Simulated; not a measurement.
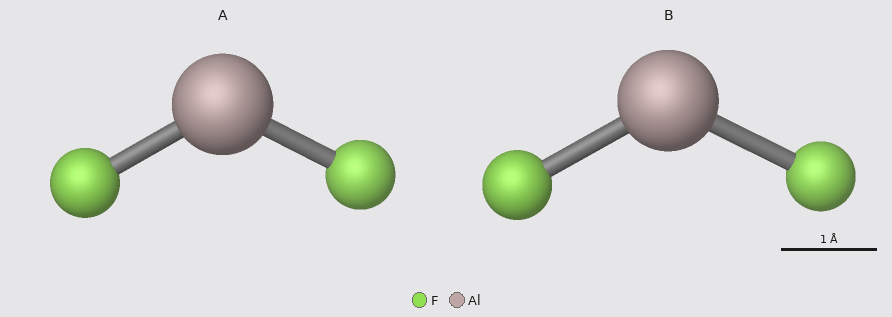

Two geometries of AlF₂ (multiplicity 2) (coarse preliminary run), drawn at one scale. One is the start of a relaxation, the other its converged end. The picture is a ball-and-stick view, seen at a tilt.

These are results of UKS PBE-D4/def2-SVP, not measurements. Settings: force threshold 0.03 eV/Å; at most 200 steps.

Which geometry has the lower energy?

Structure A is the relaxed one. The start comes from a force field. The largest move after the best rigid fit is that of an F atom, 0.15 Å. Largest moves by element: F 0.15 Å, Al 0.04 Å. Some distances before and after: Al–F 1.847 → 1.678 Å. Over 4 geometry steps the energy falls by 12.8 kcal/mol. The largest force component goes from 3 to 0.026 eV/Å.

The run behind this (3 atoms in its input) needed 2.9 s (wall time) on 2 threads (processor not recorded). The program was a development build.
